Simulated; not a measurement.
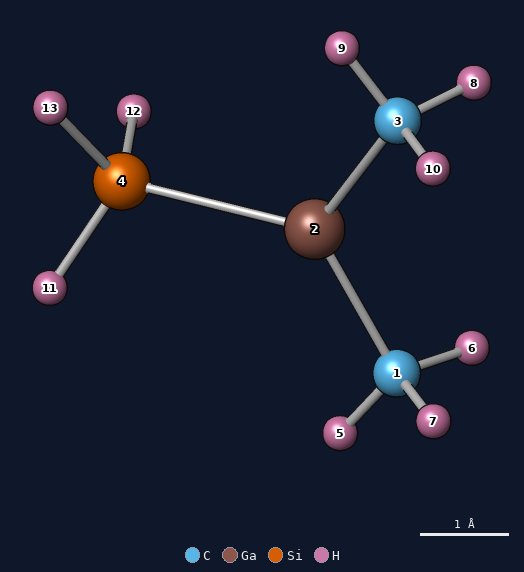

This is the input geometry for a relaxation of C2H9GaSi. The picture is a ball-and-stick view, seen from a free direction.

The start comes from PBE-D4/def2-SVP.

All numbers below come from RKS PBE0-D4/def2-TZVP.

Input
```yaml
crystal:
  periodic: [false, false, false]
  atoms:
    - {symbol: C, position_ang: [0.065990, 1.684836, -1.192747]}
    - {symbol: Ga, position_ang: [0.125719, 0.097197, 0.002794]}
    - {symbol: C, position_ang: [1.280203, 0.169466, 1.620078]}
    - {symbol: Si, position_ang: [-1.274527, -1.840315, -0.440201]}
    - {symbol: H, position_ang: [-0.500855, 1.506789, -2.125952]}
    - {symbol: H, position_ang: [-0.416090, 2.525093, -0.647512]}
    - {symbol: H, position_ang: [1.090936, 2.021390, -1.453782]}
    - {symbol: H, position_ang: [0.877867, 0.939194, 2.313772]}
    - {symbol: H, position_ang: [1.332261, -0.793398, 2.162271]}
    - {symbol: H, position_ang: [2.310000, 0.487762, 1.354963]}
    - {symbol: H, position_ang: [-1.555907, -2.048434, -1.909777]}
    - {symbol: H, position_ang: [-2.617377, -1.655658, 0.233096]}
    - {symbol: H, position_ang: [-0.697623, -3.128722, 0.097697]}
basis:
  gaussian: {orbitals: def2-TZVP}
hamiltonian: {xc: pbe0, dispersion: d4}
relax: {f_tol: 0.005, max_steps: 150}
```

Launched with:
```bash
dft run in.yaml --threads 4 --pin off --events-out ev --progress --plain --max-ram 10444MiB
```

Question: Predict the outcome.

Answer: The atom that moves furthest after the best rigid fit is H6 (0.78 Å). By element the largest moves are H 0.78 Å, Si 0.15 Å, C 0.10 Å, Ga 0.04 Å. Among the contacts that change: Si4–H11 1.511 → 1.491 Å, C3–H8 1.112 → 1.096 Å, C1–Ga2 1.988 → 1.975 Å, C1–H5 1.106 → 1.093 Å. Bond angles that change, for instance: Ga2–C1–H5 113.2° → 110.5°, C1–Ga2–C3 118.5° → 120.6°. Among other motions, groups turn about C1–Ga2 by about 45°, Ga2–C3 by about 25°. Over 38 accepted moves (48 points after the start) the energy falls by 0.042 eV. Largest force component: 0.49 eV/Å at the start, 0.0049 eV/Å at the end. The line search rejected the trial steps at points 10, 13, 17, 18, 21, 26, 28, 31 and more of the run, counted from 0. The forces were under the threshold at step 5 (counted from 0), but the run went on from there.

History of the run:

| step | E − E(0), eV | largest force component, eV/Å | note |
| --- | --- | --- | --- |
| 0 | 0.0000 | 0.4884 |  |
| 1 | -0.0363 | 0.1385 |  |
| 2 | -0.0391 | 0.0100 |  |
| 3 | -0.0392 | 0.0098 |  |
| 4 | -0.0392 | 0.0059 |  |
| 5 | -0.0392 | 0.0036 |  |
| 6 | -0.0393 | 0.0074 |  |
| 7 | -0.0393 | 0.0156 |  |
| 8 | -0.0393 | 0.0250 |  |
| 9 | -0.0394 | 0.0294 |  |
| 10 | -0.0393 | 0.0420 | rejected |
| 12 | -0.0395 | 0.0450 |  |
| 14 | -0.0396 | 0.0147 |  |
| 16 | -0.0397 | 0.0169 |  |
| 18 | -0.0326 | 0.2854 | rejected |
| 20 | -0.0400 | 0.0113 |  |
| 22 | -0.0400 | 0.0067 |  |
| 24 | -0.0403 | 0.0201 |  |
| 26 | -0.0398 | 0.1254 | rejected |
| 28 | -0.0404 | 0.0945 | rejected |
| 30 | -0.0409 | 0.0422 |  |
| 32 | -0.0410 | 0.0123 |  |
| 34 | -0.0411 | 0.0223 |  |
| 36 | -0.0413 | 0.0112 |  |
| 38 | -0.0415 | 0.0469 |  |
| 40 | -0.0417 | 0.0233 |  |
| 42 | -0.0419 | 0.0513 |  |
| 44 | -0.0421 | 0.0014 |  |
| 46 | -0.0266 | 0.5926 | rejected |
| 48 | -0.0423 | 0.0049 |  |

The structure at the end:

```xyz
13

C     0.1021    1.6616   -1.2224
Ga    0.1480    0.1221    0.0138
C     1.3534    0.1249    1.5778
Si   -1.3593   -1.7429   -0.3556
H     0.2187    1.3261   -2.2564
H    -0.8720    2.1567   -1.1610
H     0.8769    2.3973   -1.0008
H     0.7967    0.4814    2.4515
H     1.7174   -0.8765    1.8151
H     2.2051    0.7926    1.4338
H    -1.6878   -1.9469   -1.7961
H    -2.6536   -1.4973    0.3489
H    -0.8249   -3.0338    0.1661
```

After the run, drawn alike:

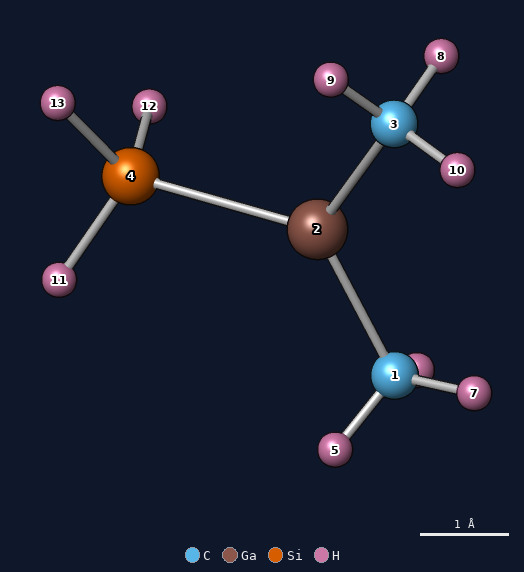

Timing: the PBE0-D4/def2-TZVP relaxation behind this (13 atoms in its input) took 3.4 min of wall time on 4 threads of Arm Neoverse V1. The host was shared, and the program was a development build.
